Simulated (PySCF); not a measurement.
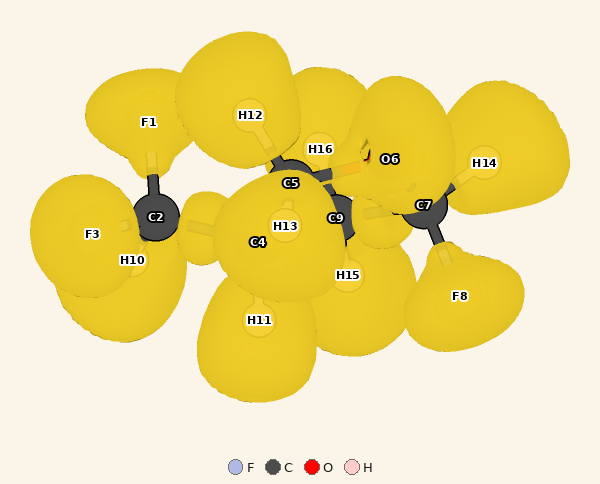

The picture shows: C₅H₇F₃O. Isosurface of the electron localisation function at 0.75 (yellow), seen from one side. Only the valence region is drawn (cores and ρ < 0.01 e/Å³ removed).

Geometry: PBE0-D3(BJ)/def2-SVP.

Level of theory: PBE0/pcSseg-1, SCF density, gas phase, non-relativistic in PySCF 2.14.0.

```tsv
atom	x (Å)	y (Å)	z (Å)
F	1.6625	-0.4988	-1.6331
C	1.7710	0.2726	-0.5246
F	2.7625	-0.2480	0.2350
C	0.4776	0.2698	0.2514
C	0.0519	-1.1349	0.7098
O	-1.3578	-1.1984	0.5363
C	-1.8520	0.0315	0.1917
F	-2.1559	0.7607	1.3247
C	-0.7355	0.7365	-0.5505
H	2.0759	1.2841	-0.8463
H	0.6188	0.9244	1.1248
H	0.5114	-1.9233	0.0935
H	0.3094	-1.3218	1.7628
H	-2.7906	-0.1044	-0.3672
H	-0.8708	1.8260	-0.5740
H	-0.6847	0.3544	-1.5814
```

**Describe the localisation domains.**

The surface consists of four regions between bonded C–C atoms (shared pairs), seven regions around hydrogen nuclei, three regions on F in which the atom's valence shell and bonds are merged and one region on O in which the atom's valence shell and bonds are merged.

Values along some short contacts:
C–F (1.35 Å): the ELF peaks at about 0.80 between the atoms, as expected for a shared but strongly polarised pair. C–O (1.37 Å): the ELF peaks at about 0.90 between the atoms: a shared but strongly polarised pair.

Timing: the PBE0/pcSseg-1 NMR shielding run behind this (16 atoms in its input) took 32 s (wall time) on one thread of Arm Neoverse V1, with a peak memory of 0.95 GiB. The host was shared, so the time is rough.
